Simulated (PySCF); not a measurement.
# Run report: CHNS, single-point calculation

- system: CHNS (isothiocyanic acid), SMILES N=C=S
- method: r2SCAN/def2-TZVP, RKS (PySCF 2.14.0)

The geometry comes from this level: PBE0-D4/def2-TZVP.

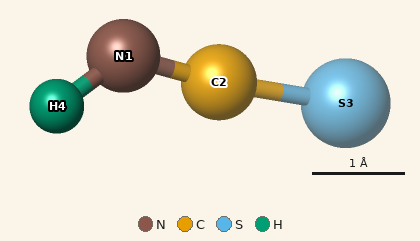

Fig. 1: The input geometry (ball-and-stick view, seen at an oblique angle; atoms are numbered from 1 in the order of the input). Bond lengths as drawn: C–N 1.20 Å, C–S 1.56 Å and H–N 1.00 Å.

## Summary

- outcome: converged
- total energy: −491.612620 hartree
- basis functions: 105
- HOMO: −6.67 eV
- LUMO: −1.80 eV
- dipole moment: 1.99 D
- hardware: 1 thread of Arm Neoverse V1, 24 GiB of memory available, shared host
- wall time: 26 s
- peak memory: 0.58 GiB

## Input file (job.py)
```python
from pyscf import gto, dft

system = gto.M(
    atom='''
N     -0.472564     1.199315    -0.898130
C      0.578729    -0.389643     0.322538
S      2.197525    -2.337950     1.843107
H     -2.303708     1.528259    -1.267515
''',
    basis='def2-tzvp',
    verbose=3,
    unit='bohr',
    charge=0,
    max_memory=1860,
)

mf = dft.RKS(system)
mf.xc = 'r2scan'
mf.grids.level = 5
mf.conv_tol = 1e-10
mf.kernel()
if not mf.converged:
    mf = mf.newton().run(mf.mo_coeff, mf.mo_occ)

etot = mf.e_tot
print('E(%s) = %.9f' % ('R2SCAN', etot))
```

Run as:
```bash
OMP_NUM_THREADS=1 python job.py
```

## Log
```
converged SCF energy = -491.612620031619
E(R2SCAN) = -491.612620032
```

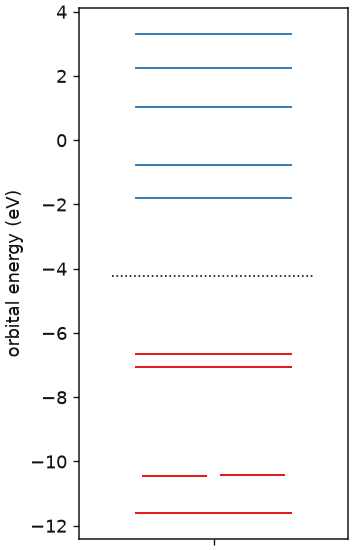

Fig. 2: Orbital energies near the frontier; the dotted line parts filled from empty levels, and levels within 0.02 eV of each other stand side by side. Highest filled −6.67 eV, lowest empty −1.80 eV, 4.87 eV apart.
